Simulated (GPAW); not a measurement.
## B/Pd(100): dipole along the normal against field, fitted and tested on a withheld row

System: B/Pd(100), 4 Pd and 1 B in the cell. Cell as run: a = 2.751, b = 2.751, c = 26.065 Å, angles 90.0, 90.0, 90.0°, 5 atoms. From the study “B/Pd(100) in an electric field”.

Method: GPAW, PAW setups; slab in vacuum, relaxation; induced dipole against applied field (GPAW 26.7.0). Settings shared by all rows: cutoff 500 eV. The in-plane lattice was kept as typed, which isn't the functional's own and leaves some strain; spin-orbit coupling and temperature are left out.

Computed values, one withheld:

```tsv
field (V/Å)	dipole along the normal (e·Å)
-0.2	-0.1178
-0.1	-0.0735
-0.05	-0.0513
0	-0.0291
0.05	?
0.1	0.0153
0.2	0.0598
0.3	0.1043
```

Q: Choose a law, fit it, and give the withheld dipole along the normal (field = 0.05 V/Å).

**Law.** In a weak field the induced dipole is proportional to the field, so the points should lie on a straight line whose intercept is the permanent dipole. In symbols, p = c0 + c1 F, with dipole along the normal in e·Å.

**Fit.** Least squares on 7 rows: the means are 0.0357143 for F and -0.0131857 for the value; the sums about the means are Sxx = 0.183571 and Sxy = 0.0815514. So c1 = Sxy/Sxx = 0.444249 and c0 = -0.0131857 − c1 × 0.0357143 = -0.029052.

```tsv
field (V/Å)	computed	fit	computed − fit
-0.2	-0.1178	-0.11790	0.00010
-0.1	-0.0735	-0.07348	-0.00002
-0.05	-0.0513	-0.05126	-0.00004
0	-0.0291	-0.02905	-0.00005
0.1	0.0153	0.01537	-0.00007
0.2	0.0598	0.05980	0.00000
0.3	0.1043	0.10422	0.00008
```

The slope, 0.444 e Å²/V, is the response of the cell; times 14.40 eV Å it is a polarisability volume α of 6.4 Å³. Over the cell's area of 7.566 Å², 4πα/A = 10.6 Å, which in a slab model is d (1 − 1/ε).

**Prediction.** At field = 0.05 V/Å the law predicts -0.00684 e·Å. The computed value is -0.0069 e·Å, within one unit of its last digit of the prediction. The row lies between fitted rows, so this is an interpolation. The miss is of the size of the rounding of the printed values.

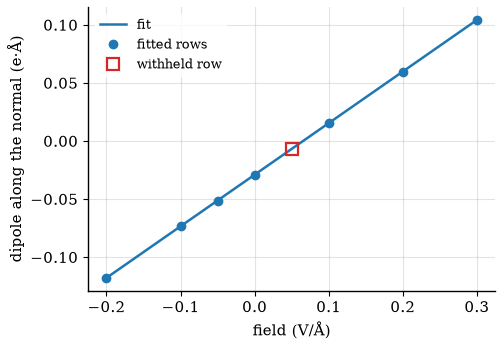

The rows, the fitted law and the withheld row.

Measured cost of this study's runs, whether or not they are used above (GPAW, whole script, PBE, BPd4, 5 atoms, k-mesh 11×11, cutoff 500 eV): 8 runs, 6.2 to 13 min each, on 1 thread of Arm Neoverse V2, shared host.

[Logs are printed without paths, hosts, clocks, repeated set-up lines and the standing remarks that a program may print on its own settings, such as how far it seeks lower states.]

[Hosts, paths, dates, database ids (printed as entryN), source tags and the programs' standing remarks are cut or masked in the printed files.]
